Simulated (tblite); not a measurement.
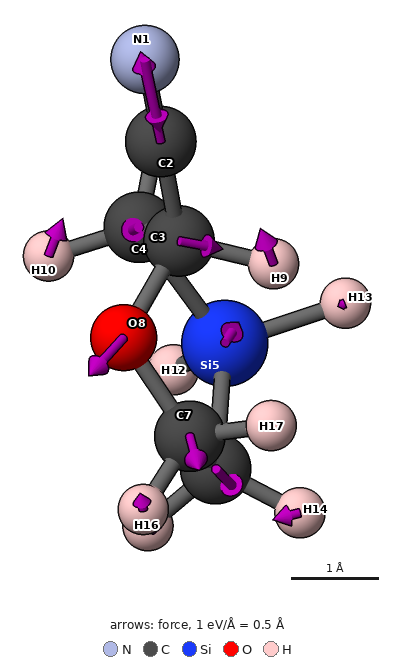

Starting geometry of C5H9NOSi with the computed forces as purple arrows. Style: ball-and-stick. Shown from a free direction.

The calculation used GFN2-xTB geometry optimisation, gas phase (tblite 0.8.0). 

Question: Is this structure relaxed? If not, where do the atoms go?

Answer: It isn't relaxed: the largest force vector, on a C atom, is 2.63 eV/Å. The final displacements have little in common with the starting forces (cosine between the two patterns 0.14). The atom that moves furthest after the best rigid fit is the N atom (0.80 Å). By element the largest moves are N 0.80 Å, H 0.72 Å, C 0.42 Å, O 0.30 Å, Si 0.10 Å. Some distances before and after: C–C 1.491 → 1.530 Å, C–O 1.379 → 1.413 Å, C–C 1.505 → 1.538 Å, C–C 1.429 → 1.453 Å. Bond angles that change, for instance: C–C–O 105.7° → 113.5°, C–C–Si 102.0° → 109.0°, Si–C–H 105.7° → 112.6°. Groups turn about C–C by about 25°, C–C by about 25°, C–O by about 25°. After 82 geometry steps the energy has fallen by 56.2 kJ/mol. The run took 0.97 s on 1 thread of Arm Neoverse N1, with other jobs on the host.
